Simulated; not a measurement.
# KCu3C: one candidate of a structure search

Where does this trial cell of KCu3C go when cell and atoms are let free?

Program: an electronic-structure code. Level of theory: DFT PBE, scalar-relativistic, plane waves, PAW. These are calculated values, not measurements.

## 1. The structure to begin with

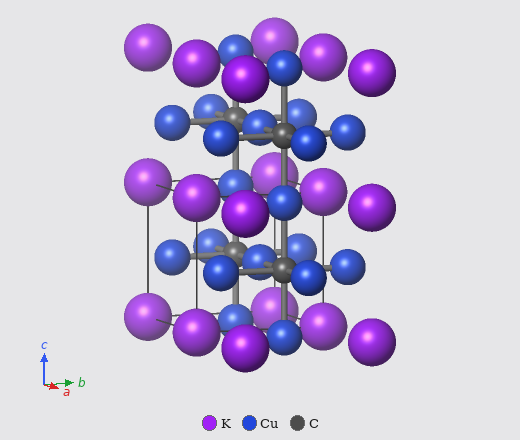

Start, viewed slightly off an axis; potassium purple, copper blue, carbon dark grey. 2×1×2 cells are drawn. Atoms on the faces are drawn again on the opposite ones.

Coordinates:

```
CELL_PARAMETERS angstrom
4.21973 0.00000 0.00000
0.00000 4.21973 0.00000
0.00000 0.00000 4.21973
ATOMIC_POSITIONS crystal
K 0.00000 0.00000 0.00000
Cu 0.50000 0.50000 0.00000
Cu 0.00000 0.50000 0.50000
Cu 0.50000 0.00000 0.50000
C 0.50000 0.50000 0.50000
```

The cell is invented: species swapped into a database cell of BaFeO3 (Pm-3m, No. 221), with K on the Ba sites, C on the Fe sites and Cu on the O sites. The dimensions are guesses.

## 2. The guess as it stands, on a coarse mesh

input.yaml

```yaml
crystal:
  lattice:
    - [4.21973473, 0.0, 0.0]
    - [0.0, 4.21973473, 0.0]
    - [0.0, 0.0, 4.21973473]
  atoms:
    - { symbol: K, position: [0.0, 0.0, 0.0] }
    - { symbol: Cu, position: [0.5, 0.5, 0.0] }
    - { symbol: Cu, position: [0.0, 0.5, 0.5] }
    - { symbol: Cu, position: [0.5, 0.0, 0.5] }
    - { symbol: C, position: [0.5, 0.5, 0.5] }
basis:
  ecutwfc: 420
kpoints:
  mp_grid: { grid: [4, 4, 4] }
hamiltonian:
  xc: pbe
scf:
  occupations: { method: gaussian, width: 0.1 }
  lower_state_search: "off"
output:
  forces: true
  stress: true
  eigenvalues: true
```

Started as:

```console
> dft run input.yaml --threads 1 --pin off --max-ram 2048MiB --backend cpu --events-out ev --progress --plain --runs-dir out
```

The program printed, shortened:

```text
[...]
SCF converged after 7 iterations
Free energy (F): -21661.348605 eV
[...]
E sigma→0 (E₀):  -21661.348347 eV
Entropy (-TS):   -0.000517 eV (-0.103 meV/atom)
Fermi energy:    10.943616 eV
[...]
--- Forces (eV/Å), atoms counted from 1 ---
  atom   1  K     -0.00000000     0.00000000     0.00000000
  atom   2  Cu     0.00000000    -0.00000000    -0.00000000
  atom   3  Cu     0.00000000     0.00000000    -0.00000000
  atom   4  Cu    -0.00000000    -0.00000000     0.00000000
  atom   5  C      0.00000000    -0.00000000    -0.00000000
[...]
--- Stress (GPa, compression-positive) ---
       -3.750547       0.000000       0.000000
        0.000000      -3.750547       0.000000
        0.000000       0.000000      -3.750547
  P = ⅓ Tr σ = -3.7505 GPa (-37.505 kbar)
--- Band table (eV; the first three rows and the last of 10) ---
[...]
```

Run time: 0.99 s. Hardware: 1 thread of Intel Xeon 6975P-C (Granite Rapids), shared host; peak memory 0.4 GiB.

The probe gives pressure -3.8 GPa, largest force 0.00 eV/Å, gap on this mesh 0.31 eV. The relaxation goes to the converged mesh at once.

(Part 1 of 3 ends here.)
